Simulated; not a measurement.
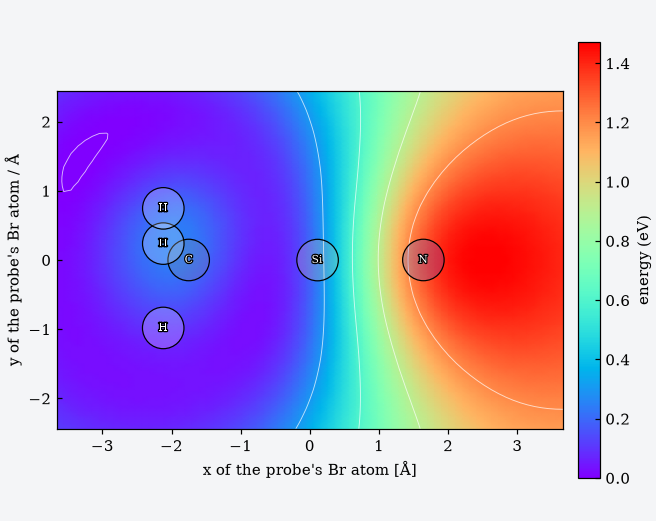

Energy landscape of CH₃NSi (SMILES C[Si]#N) with the probe Br-. The probe is moved over a plane parallel to the molecule's main plane, 3.00 Å above it. Coordinates scanned: (1) x of the probe's Br atom; (2) y of the probe's Br atom. Nothing is relaxed (molecule and probe rigid). The scan uses a 13 × 9 grid. Points are written as (first, second). Energies: eV, counted from the lowest grid point. Level of theory: RHF/def2-SVPD.

The picture shows a smooth colour map with a few white contour lines, labelled circles for the molecule's atoms, projected on the plane. Between grid points the surface is interpolated. 

Q: Describe this landscape.

A: The lowest grid point is at (−3.05 Å, 1.83 Å) [nearest 1 H at 2.70 Å]. The highest grid point, (2.44 Å, 0.00 Å) [nearest 1 N at 3.10 Å], lies 1.47 eV above the lowest. Fitted over the points near the minimum, the curvatures are about 0.038 and 0.31 eV/Å² along the soft and the stiff direction.

Time for the 117 points that were run: 11 min on 1 thread of AMD EPYC 7R43 64-Core Processor (Zen 3), with other jobs on the host.
